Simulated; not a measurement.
# AlClH2O2: what the fields show

```xyz
6

Al    0.0456   -0.2441    0.0976
Cl   -0.1533    0.1153    2.1600
O     1.6303   -0.3286   -0.5278
H     1.7912   -0.4904   -1.4707
O    -1.3053   -0.4456   -0.9302
H    -2.2183   -0.4052   -0.6054
```

Theory: RKS PBE-D4/def2-SVP.

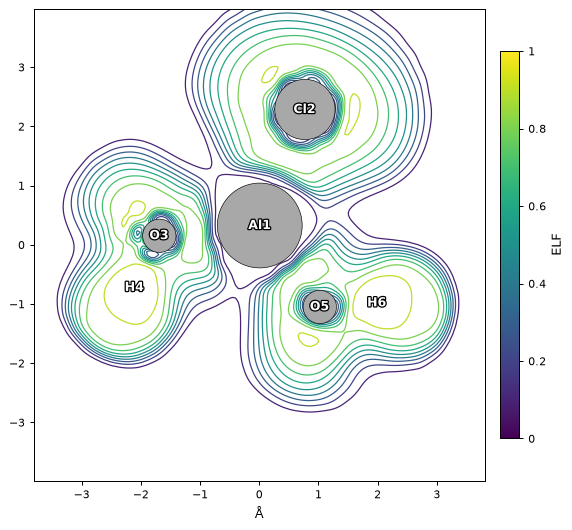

Figure 1. Electron localisation function on the molecular plane. Grey discs cover the atomic cores.

Q: What do the fields say about this system?

A: The plane passes through Al, Cl, O and H nuclei. Al–O (1.71 Å): the ELF peaks at about 0.90 in the valence shell of O, 0.6 Å from its nucleus, and is about 0.35 at the midpoint. Al–Cl (2.10 Å): the ELF peaks at about 0.85 in the valence shell of Cl, 0.9 Å from its nucleus, and is about 0.75 at the midpoint. O–H (0.97 Å): the ELF climbs to about 1 towards the hydrogen, as it does in any bond to H (an ordinary covalent bond to hydrogen). The ELF also peaks beside O5, O3 and Cl2, away from the bonds: lone-pair regions.

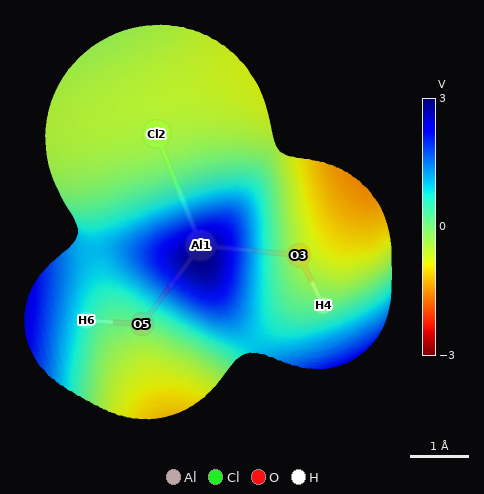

Figure 2. The molecular electrostatic potential painted on the density surface at 0.002 e/bohr³, seen at a tilt; red is negative and blue positive.

Q: Describe the electrostatic potential map.

A: The most negative region (about −1.5 V) lies over O3, the most positive (about +2.9 V) over Al1. O3 is a likely acceptor of a hydrogen bond.

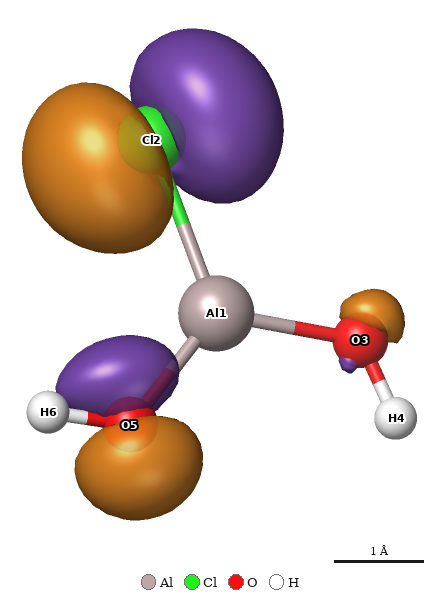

Figure 3. The HOMO−1 at ±0.15 Å⁻³ᐟ² (orange and purple are the two phases), seen at a tilt.

Q: Describe this orbital and give its energy.

A: Its weight (Hirshfeld) is mainly on Cl2 (about 70 %) and O5 (about 25 %); it is symmetric in the molecular plane (an in-plane orbital: σ, lone-pair or in-plane π type); largely a lone pair of Cl2. Its energy is −7.44 eV.

The PBE-D4/def2-SVP relaxation behind this (6 atoms in its input) took 19 s of wall time on one thread of Arm Neoverse V2, with a peak memory of 0.14 GiB. Launch command: `dft run input.yaml --threads 1 --pin off --max-ram 2048MiB --backend cpu --events-out ev --progress --plain --runs-dir out`. The host was shared, so the time is rough. The program was a development build.
